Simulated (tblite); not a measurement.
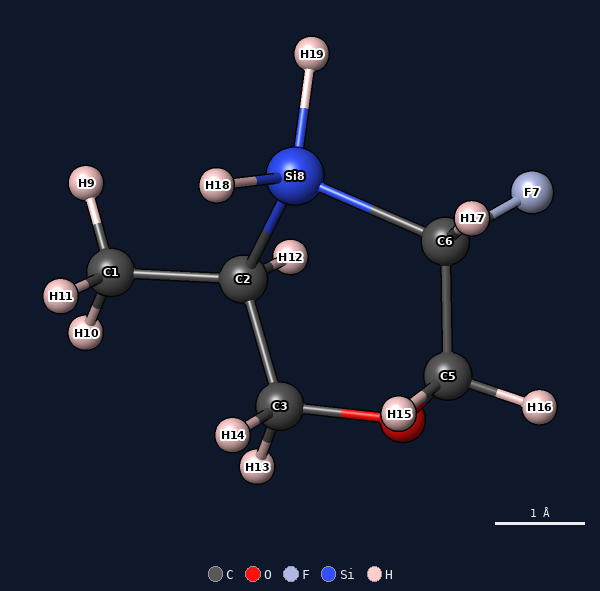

**Figure 1.** The structure as given in the input (ball-and-stick view, seen at a tilt; atoms are numbered from 1 in the order of the input). Bond lengths as drawn: C–C 1.52 to 1.54 Å, C–F 1.39 Å, C–H 1.09 to 1.10 Å, C–O 1.40 to 1.41 Å, C–Si 1.90 to 1.92 Å and H–Si 1.46 to 1.47 Å.

**Run report: C5H11FOSi, molecular dynamics (part 1 of 2)**

C5H11FOSi, computed with GFN2-xTB Langevin dynamics, gas phase (tblite 0.8.0).

**Input**
```
{"job": {"kind": "md", "xc": "GFN2-xTB", "basis": "xTB", "temperature": 400, "steps": 2000, "every": 50}, "charge": 0, "multiplicity": 1}
C      2.380106    -0.406106    -0.342639
C      0.894296    -0.181731    -0.602664
C      0.490678     1.254345    -0.237675
O     -0.852747     1.550302    -0.537390
C     -1.798232     1.018192     0.352890
C     -1.940256    -0.502400     0.314771
F     -2.603281    -0.871818    -0.850411
Si    -0.234627    -1.385153     0.349187
H      2.666942    -1.413185    -0.634344
H      2.982827     0.301783    -0.909635
H      2.610333    -0.279672     0.713085
H      0.711360    -0.294112    -1.676620
H      1.074681     1.969287    -0.826428
H      0.689966     1.442730     0.829659
H     -1.552524     1.305833     1.388330
H     -2.746131     1.482956     0.065893
H     -2.604197    -0.811140     1.129549
H      0.178822    -1.478442     1.756482
H     -0.357819    -2.692418    -0.289505
```

The first line tells a small driver script what to run in tblite; the rest is the geometry in Å.

Launched with:
```bash
OMP_NUM_THREADS=1 python <driver script> task.json out
```

**What the program printed**
```
t/fs     T/K      E/eV
    0.0   325.0   -730.18706
   25.0   203.6   -729.52794
   50.0   320.0   -729.32519
   75.0   420.5   -729.34759
  100.0   463.3   -729.23249
  125.0   469.3   -729.36585
  150.0   582.2   -729.55933
  175.0   450.7   -728.97552
  200.0   532.1   -729.23148
  225.0   387.2   -728.89133
  250.0   432.4   -729.11505
  275.0   423.1   -728.95239
  300.0   424.9   -728.99577
  325.0   461.0   -728.97613
  350.0   470.7   -729.14777
  375.0   503.0   -728.96756
  400.0   463.6   -729.05553
  425.0   397.5   -729.14409
  450.0   518.2   -729.26175
  475.0   465.7   -729.36247
  500.0   486.5   -729.26482
  525.0   372.3   -728.92419
  550.0   345.9   -728.99130
  575.0   392.2   -728.94755
  600.0   492.6   -728.92814
  625.0   670.7   -729.41376
  650.0   468.2   -728.78118
  675.0   642.5   -729.00656
  700.0   582.7   -728.90010
  725.0   650.9   -728.98963
  750.0   460.7   -728.78662
  775.0   505.6   -729.09005
  800.0   416.4   -729.12505
  825.0   429.7   -729.21646
  850.0   404.7   -729.22980
  875.0   384.4   -729.24807
  900.0   476.4   -729.33610
  925.0   452.0   -729.11158
  950.0   387.2   -729.08769
  975.0   367.0   -729.11306
 1000.0   449.1   -729.36499
```

**Trajectory as extended XYZ (Å, eV, eV/Å), 25 of the 41 frames kept, from step=0 to step=40**
```
19
Properties=species:S:1:pos:R:3:forces:R:3 step=0 time_fs=0.0 energy=-730.18706 temperature=325.0
C     2.3801   -0.4061   -0.3426    0.0015   0.0002  -0.0011
C     0.8943   -0.1817   -0.6027    0.0018  -0.0049   0.0014
C     0.4907    1.2543   -0.2377    0.0022  -0.0036   0.0008
O    -0.8527    1.5503   -0.5374    0.0035   0.0021  -0.0033
C    -1.7982    1.0182    0.3529    0.0036  -0.0010  -0.0050
C    -1.9403   -0.5024    0.3148   -0.0021  -0.0004  -0.0005
F    -2.6033   -0.8718   -0.8504   -0.0054   0.0030   0.0005
Si   -0.2346   -1.3852    0.3492   -0.0031  -0.0008   0.0000
H     2.6669   -1.4132   -0.6343    0.0034   0.0019   0.0016
H     2.9828    0.3018   -0.9096   -0.0004  -0.0005  -0.0013
H     2.6103   -0.2797    0.7131   -0.0022   0.0033  -0.0025
H     0.7114   -0.2941   -1.6766   -0.0003   0.0022   0.0019
H     1.0747    1.9693   -0.8264   -0.0014  -0.0022  -0.0003
H     0.6900    1.4427    0.8297    0.0008  -0.0005   0.0017
H    -1.5525    1.3058    1.3883   -0.0061  -0.0027  -0.0047
H    -2.7461    1.4830    0.0659    0.0031   0.0007   0.0082
H    -2.6042   -0.8111    1.1295   -0.0025  -0.0016   0.0022
H     0.1788   -1.4784    1.7565    0.0001   0.0024   0.0026
H    -0.3578   -2.6924   -0.2895    0.0035   0.0023  -0.0022
19
Properties=species:S:1:pos:R:3:forces:R:3 step=2 time_fs=50.0 energy=-729.32519 temperature=320.0
C     2.4660   -0.3979   -0.3027   -1.0874   0.4694  -1.4356
C     0.9443   -0.1771   -0.5265   -0.2622   0.1323  -1.3552
C     0.4467    1.2773   -0.1626    2.4786   0.6800  -0.3064
O    -0.8330    1.6636   -0.5032   -0.6302  -1.3401   0.2470
C    -1.8182    0.9953    0.2582   -2.2211   2.3560   0.6364
C    -1.9213   -0.4847    0.2535    0.2609  -1.8696  -0.1109
F    -2.6630   -0.9232   -0.8560    0.1487   0.2531  -0.0427
Si   -0.2446   -1.4361    0.3280    0.4538   1.3177  -0.0535
H     2.7597   -1.2117   -0.9737   -0.0377  -0.5272   1.0576
H     3.0322    0.4036   -0.7575    0.0045   0.7420   0.2782
H     2.6658   -0.4520    0.7399    0.4866  -0.5128   0.4385
H     0.8365   -0.3432   -1.6527   -0.2668   0.5226   1.1275
H     1.0742    2.0807   -0.6804   -0.3524  -1.0971   0.1609
H     0.7085    1.4512    0.9096   -0.5808  -0.2319  -0.1277
H    -1.7329    1.4203    1.3563   -0.3175  -0.8792  -1.5508
H    -2.8520    1.3407   -0.2105    1.7907  -0.1147   0.9590
H    -2.4928   -0.9258    1.0907   -0.1405   0.7789  -0.0245
H    -0.0520   -1.2940    1.7755    0.2880  -0.3685   0.1449
H    -0.3129   -2.7313   -0.2956   -0.0152  -0.3109  -0.0427
19
Properties=species:S:1:pos:R:3:forces:R:3 step=3 time_fs=75.0 energy=-729.34759 temperature=420.5
C     2.4132   -0.3724   -0.1469    0.1806   3.2915  -0.1155
C     0.9582   -0.1157   -0.5213    0.3049  -1.0699  -1.8034
C     0.4670    1.2322   -0.0887    0.4029   1.2022   0.4594
O    -0.8238    1.4818   -0.5739   -0.2998   0.8526  -0.1829
C    -1.8459    1.0590    0.2715   -0.3757   1.0536   1.0632
C    -1.9944   -0.4079    0.2759    0.5357  -2.5280  -0.0934
F    -2.5611   -0.9797   -0.9152    0.1794   1.0315   0.3116
Si   -0.2542   -1.3856    0.2625   -0.8302   0.1219   0.1714
H     2.7551   -1.2877   -0.4884    0.3142  -2.0656   0.4700
H     3.0258    0.2965   -0.8123   -0.3181   0.0745   0.7802
H     2.5788   -0.0260    0.9067    0.1712  -1.0212  -0.9314
H     0.9559   -0.1444   -1.6714   -0.4160  -0.0440   1.3743
H     1.0882    2.1176   -0.3790   -0.1489  -0.7106  -0.4993
H     0.5358    1.2826    1.0102   -0.4530  -0.0647   0.1940
H    -1.6188    1.4488    1.3375   -0.2743  -0.7729  -1.0037
H    -2.8416    1.4879    0.0374    0.6565   0.3269  -0.5482
H    -2.7497   -0.7078    0.9975    0.1648  -0.1139   0.5203
H     0.2571   -1.7025    1.6169   -0.1469   0.1709  -0.1333
H    -0.6722   -2.6309   -0.4091    0.3526   0.2650  -0.0332
19
Properties=species:S:1:pos:R:3:forces:R:3 step=5 time_fs=125.0 energy=-729.36585 temperature=469.3
C     2.4427   -0.2627   -0.0005    0.1903  -1.9339   1.0576
C     0.9780   -0.1948   -0.3765   -0.2113   0.7524   2.1343
C     0.4926    1.2649   -0.1928   -0.4812   0.1090   0.9369
O    -0.8397    1.4964   -0.6264    1.2816   1.0132  -1.6836
C    -1.9327    1.1050    0.0818    0.7266  -2.6234   1.2293
C    -1.9811   -0.5092    0.1644   -0.2634   1.0434  -0.8241
F    -2.5702   -0.9394   -1.0733    0.7658   0.2250   0.8514
Si   -0.2331   -1.4324    0.4381   -0.6407   1.4022   0.9365
H     2.7478   -1.3088    0.3282   -0.2561   0.9018  -1.0443
H     3.1146    0.1353   -0.7391    0.0961  -0.0578  -0.2883
H     2.5831    0.2541    0.9168    0.1671   0.9196   0.7279
H     0.8627   -0.3945   -1.3691   -0.0898  -0.4332  -3.0233
H     1.1197    1.9463   -0.7970   -0.3059  -0.2496   0.1678
H     0.5660    1.5903    0.8815    0.1189  -0.3073  -0.5302
H    -1.9831    1.5750    1.0552    0.4478  -0.2768   1.0689
H    -2.7741    1.5271   -0.3890   -1.1481  -0.0149  -1.2261
H    -2.7201   -0.8423    0.8792   -0.1887   0.0877   0.4615
H     0.1072   -1.4529    1.9288   -0.3583  -0.1224  -0.8301
H    -0.4342   -2.6839   -0.2408    0.1493  -0.4350  -0.1221
19
Properties=species:S:1:pos:R:3:forces:R:3 step=7 time_fs=175.0 energy=-728.97552 temperature=450.7
C     2.3420   -0.1814    0.2038    0.0894   2.6285   1.4718
C     0.9168   -0.1561   -0.3695    0.4958   0.3701   0.9607
C     0.4317    1.3703   -0.3150    0.2240  -2.7627  -0.9881
O    -0.8333    1.4005   -0.8924   -1.6308  -0.0178   0.8151
C    -1.8651    0.8550    0.0075   -1.0247   3.2068  -2.0781
C    -2.0013   -0.5893    0.0775   -0.0820  -1.4204   0.7434
F    -2.3812   -1.0965   -1.1189   -0.3475  -0.6211  -1.0156
Si   -0.2766   -1.2378    0.6160   -0.2580  -0.6190   1.1008
H     2.8185   -1.0824    0.0916    1.2554  -1.9207  -1.4201
H     2.9252    0.7391   -0.1426   -0.4794  -1.5319   0.0407
H     2.4668   -0.1348    1.3280   -1.0847   0.5521  -0.7435
H     0.9276   -0.5162   -1.4470    0.0446   0.7310   1.0831
H     1.1966    1.7222   -0.9919   -0.3778   1.4279  -0.1459
H     0.4042    1.8208    0.6749    0.4376  -0.0969   0.0939
H    -1.7185    1.1764    0.9999    0.5924   0.7566   1.3728
H    -2.8686    1.3743   -0.2874    1.5086  -0.7441  -0.1282
H    -2.8437   -0.8064    0.7766    0.4770  -0.0911  -0.2169
H    -0.3400   -0.8913    2.1432    0.2736  -0.3416  -1.1255
H    -0.0993   -2.6858    0.3086   -0.1136   0.4944   0.1796
19
Properties=species:S:1:pos:R:3:forces:R:3 step=8 time_fs=200.0 energy=-729.23148 temperature=532.1
C     2.4003   -0.1647    0.2808    0.0725   0.1754   0.0105
C     0.9694   -0.1589   -0.3745    0.7110  -2.6809  -0.0728
C     0.3902    1.2439   -0.4389    0.4971  -0.8731  -0.5253
O    -0.8883    1.3075   -0.9673   -1.8153   0.5400   0.1721
C    -1.9678    1.0093   -0.0217    0.7383  -0.9600  -1.9090
C    -1.9788   -0.5485    0.0841   -1.1579   0.4079   0.3478
F    -2.2912   -1.1884   -1.1293    0.1667   0.7499   0.5465
Si   -0.3187   -1.1602    0.7024    1.6156  -1.5452  -1.8124
H     3.0779   -0.9729   -0.0845   -0.7047   0.8710  -0.1469
H     2.8614    0.8338    0.2022    0.0323  -0.4586  -0.6893
H     2.4200   -0.2929    1.3627   -0.6440  -0.2718   0.1043
H     1.0818   -0.6610   -1.4393   -0.3367   1.2397   1.7999
H     1.0754    1.6969   -1.1497   -0.2569   1.1789   0.1507
H     0.3386    1.6371    0.5676    0.6500   0.6267   0.3121
H    -1.7599    1.4891    0.9406   -0.1166  -0.2254  -0.0169
H    -2.9263    1.3958   -0.4601    0.9429  -0.2693   0.2169
H    -2.7774   -0.8698    0.7669   -0.1441   0.1260  -0.0522
H     0.0390   -0.7881    2.0038   -0.0131   0.4713   1.6040
H    -0.1695   -2.6704    0.5879   -0.2371   0.8977  -0.0399
19
Properties=species:S:1:pos:R:3:forces:R:3 step=10 time_fs=250.0 energy=-729.11505 temperature=432.4
C     2.3081   -0.1140    0.1097    0.3099   1.9404  -0.6402
C     0.8851   -0.0906   -0.3762   -0.6637  -2.3251   0.7430
C     0.4226    1.3619   -0.4333   -1.0804  -1.6057  -0.7333
O    -0.8972    1.3562   -0.9452    0.4223   1.8790  -1.8339
C    -1.9395    1.0168   -0.1504    0.4067  -0.6928   2.2078
C    -1.9177   -0.4818    0.1468   -0.0307  -0.9526   0.4533
F    -2.3267   -1.2003   -0.9879    0.0743   0.2450   0.1214
Si   -0.2482   -1.3309    0.7315    0.2608   2.3177  -0.2071
H     3.0237   -0.6148   -0.5011    0.1736  -0.9290  -0.0826
H     2.5935    0.9395    0.0087    0.5931   0.0362   0.2822
H     2.3396   -0.3295    1.1417    0.4758  -0.5999   0.8862
H     0.7982   -0.5623   -1.3752    0.0998   0.6085   0.1538
H     1.0110    1.7987   -1.2376    0.0135   0.6610   0.2351
H     0.4975    1.8487    0.5375   -0.0053   0.2327   0.0316
H    -1.7648    1.5330    0.9164   -1.0113  -0.5771  -1.7122
H    -2.9147    1.1700   -0.6750    0.8536   0.6647   0.5057
H    -2.7109   -0.6209    0.8587   -0.5878  -0.4550   0.5568
H     0.0237   -1.1588    2.2172   -0.2589  -0.0006  -0.7672
H    -0.1327   -2.7081    0.3546   -0.0453  -0.4473  -0.2003
19
Properties=species:S:1:pos:R:3:forces:R:3 step=12 time_fs=300.0 energy=-728.99577 temperature=424.9
C     2.4686   -0.0754   -0.2103   -0.0467  -0.4619  -0.6665
C     0.9756   -0.0355   -0.5337   -1.0649   0.2613   2.9387
C     0.3468    1.3940   -0.2804    0.3573  -0.3301  -0.3316
O    -1.0331    1.4790   -0.7539    1.6508   0.1740   0.2684
C    -2.0920    0.9125    0.0016    0.3702   0.0319   0.0376
C    -1.9704   -0.6097    0.1913    0.9482  -0.7450   3.1901
F    -2.3940   -1.3993   -0.8152   -0.6079   0.0552  -1.3824
Si   -0.1266   -1.2025    0.5867    0.0683  -0.3355  -0.2499
H     2.7853   -1.0879   -0.5911    0.0245   0.5877   1.5985
H     2.9915    0.5274   -0.9574    0.0500   0.7016   0.5151
H     2.6759    0.2655    0.8540    0.0654  -0.9615  -1.5597
H     0.8744   -0.2833   -1.5537   -0.4226  -0.1355  -1.1574
H     1.0485    1.9875   -0.9313   -1.3596   0.3903   0.4517
H     0.4576    1.7769    0.7982   -0.2633  -0.7105  -1.2784
H    -2.2078    1.4902    0.9843    0.0500  -0.9829  -0.9545
H    -2.9215    1.1089   -0.6819   -0.3289   0.1119   0.3123
H    -2.5615   -1.0571    1.0991    0.4662   1.3271  -1.1413
H     0.0402   -1.2322    2.0591    0.0984   0.5884  -0.1493
H    -0.0199   -2.6783    0.3985   -0.0552   0.4335  -0.4413
19
Properties=species:S:1:pos:R:3:forces:R:3 step=13 time_fs=325.0 energy=-728.97613 temperature=461.0
C     2.4964   -0.0955   -0.2219   -0.9500  -1.0597  -1.2590
C     0.9808    0.0127   -0.6365    0.1087   0.0354   0.4652
C     0.2975    1.4178   -0.2571    0.8423  -1.0323   0.1401
O    -1.0505    1.4042   -0.6741    0.6462   0.8185  -1.2121
C    -2.1012    0.7235   -0.0264    0.8941   2.6533   1.8454
C    -1.9385   -0.6805    0.2558    0.1301  -3.0574   1.9404
F    -2.4830   -1.3997   -0.7903    0.0907  -0.4922  -0.3030
Si   -0.0697   -1.0889    0.5393    0.1497   0.6138  -0.2034
H     2.6927   -1.1928   -0.0743   -0.0613   1.1506   0.5558
H     3.1755    0.1348   -1.0620   -0.4214   0.5420   0.5096
H     2.6302    0.5436    0.6404    0.4704  -0.3886   0.0101
H     0.8981   -0.2777   -1.7227   -0.1945   0.8140   1.0394
H     0.8806    2.2258   -0.7203   -0.7218  -0.0337  -0.6349
H     0.4200    1.6861    0.8371   -0.3118  -0.7380  -0.6198
H    -2.2391    1.2716    0.9726   -0.4412  -0.4389  -0.9737
H    -2.9007    0.8049   -0.7240   -0.9374   0.6966  -0.2848
H    -2.5532   -1.0741    1.1842    0.8643   0.9417  -1.4060
H     0.3387   -0.3609    1.7492   -0.2448  -0.4281   0.4491
H     0.1240   -2.5040    0.5855    0.0877  -0.5971  -0.0583
19
Properties=species:S:1:pos:R:3:forces:R:3 step=15 time_fs=375.0 energy=-728.96756 temperature=503.0
C     2.4388    0.1455   -0.2925    0.9169   0.6949   3.0710
C     0.9166    0.1670   -0.3879    0.0475  -1.9832  -0.3176
C     0.1842    1.5154   -0.4329    0.7724  -0.9790   0.7868
O    -1.1155    1.2957   -0.8390   -0.7566   0.5914  -1.9423
C    -2.0188    0.7743    0.0782   -1.5171  -2.7697  -3.8424
C    -1.8786   -0.7763    0.2856   -0.3573   0.8367  -2.1616
F    -2.3384   -1.4318   -0.9256    0.6904   0.5646   1.0874
Si   -0.0737   -1.2240    0.6769    0.6478   0.3356  -1.0241
H     2.8667   -0.8516   -0.4199   -0.2864   0.3461  -0.7013
H     2.8471    0.9357   -0.8926    0.3011  -0.1660  -0.8444
H     2.8880    0.4229    0.7384   -1.1060  -0.2603  -0.9185
H     0.8424   -0.1685   -1.4433   -0.6188  -0.0807   0.2254
H     0.7541    2.1258   -1.1001   -0.1525   0.4987  -1.2530
H     0.1756    2.1182    0.4499    0.1152   0.0443   1.5068
H    -1.8263    1.1631    0.9659    0.2343   2.0206   4.2503
H    -3.0634    0.9838   -0.3562    1.3747  -0.0939   0.7068
H    -2.6015   -1.0928    0.9884   -0.6844  -0.2848   0.9719
H     0.2222   -0.9037    2.0618   -0.0138  -0.0416   0.3545
H    -0.0900   -2.7019    0.3826    0.3926   0.7262   0.0443
19
Properties=species:S:1:pos:R:3:forces:R:3 step=17 time_fs=425.0 energy=-729.14409 temperature=397.5
C     2.3429    0.2881   -0.0105   -0.8211  -0.4803   1.3014
C     0.9186   -0.1044   -0.4949    0.5584  -0.4713   0.0423
C     0.1650    1.2298   -0.5865    0.9771   1.0698   0.5686
O    -1.2015    1.2902   -0.9485    1.2336   0.7390  -0.8530
C    -2.0550    0.8625    0.0533   -0.5169  -2.2026  -2.7568
C    -1.8399   -0.6261    0.2554   -2.3587  -0.7895   1.0571
F    -2.1220   -1.3187   -0.9185    0.0155   0.1621  -0.1318
Si   -0.1190   -1.2037    0.7137    1.4133  -1.6320  -0.3098
H     3.1717   -0.3531   -0.2078    0.1216  -0.7135  -0.8988
H     2.5949    1.2805   -0.2824    0.2411   0.8265  -0.7262
H     2.3597    0.3108    1.0721   -0.2834   0.0928   0.5580
H     1.0385   -0.6167   -1.4545   -0.2825   0.2547  -0.0894
H     0.8017    1.9222   -1.2561   -1.3959  -0.6954   0.6718
H     0.2752    1.5924    0.4908   -0.2524   0.3451  -0.9553
H    -1.8383    1.2947    0.9527    0.1208   1.6350   2.4832
H    -3.0928    0.9517   -0.3272    0.5051   0.5860   0.2597
H    -2.7179   -0.9149    0.9254    1.0957  -0.1556  -0.2081
H     0.4618   -1.1910    2.0752   -0.4136   0.3690  -0.1485
H    -0.1422   -2.7040    0.3525    0.0426   1.0602   0.1355
19
Properties=species:S:1:pos:R:3:forces:R:3 step=18 time_fs=450.0 energy=-729.26175 temperature=518.2
C     2.2944    0.1249    0.0734    1.6410   0.2176  -0.0813
C     0.9249   -0.0255   -0.4531   -1.1875   0.9516  -0.2063
C     0.1871    1.3302   -0.5555    1.0885   1.0491   0.4782
O    -1.1874    1.3385   -0.8958    0.4792  -0.1375  -0.1798
C    -2.0984    0.7957    0.0340    1.3915  -0.4817   1.0681
C    -1.8679   -0.7113    0.3200   -1.6088   0.4511  -0.1794
F    -2.1552   -1.2656   -0.9207   -0.4922  -0.8814  -0.1539
Si   -0.0475   -1.2102    0.5924   -1.3053   0.4460   1.8177
H     2.8093   -0.7993   -0.0883    0.4137  -0.7300   0.0315
H     2.9740    0.8792   -0.3574   -0.7469   0.0953  -0.0804
H     2.2332    0.2705    1.1183    0.2912   0.4222   1.1762
H     0.9921   -0.4345   -1.4040    0.0290  -0.6432  -2.1976
H     0.7300    1.9636   -1.3660   -1.0446  -0.8158   1.1869
H     0.4327    1.8084    0.4760   -0.8550  -0.1126  -1.2818
H    -1.9512    1.3078    0.9850   -0.2442   0.3241   0.3787
H    -3.1122    0.9044   -0.3172   -0.0984   0.3446  -0.4053
H    -2.7150   -1.0412    1.0680    1.5378   0.2710  -1.2425
H     0.0043   -0.6147    1.9688    0.4282  -0.4854  -0.0490
H    -0.0181   -2.6398    0.4277    0.2827  -0.2850  -0.0800
```

Cost: the tblite run behind this (19 atoms in its input) took 38 s (wall time) on one thread (processor not recorded).
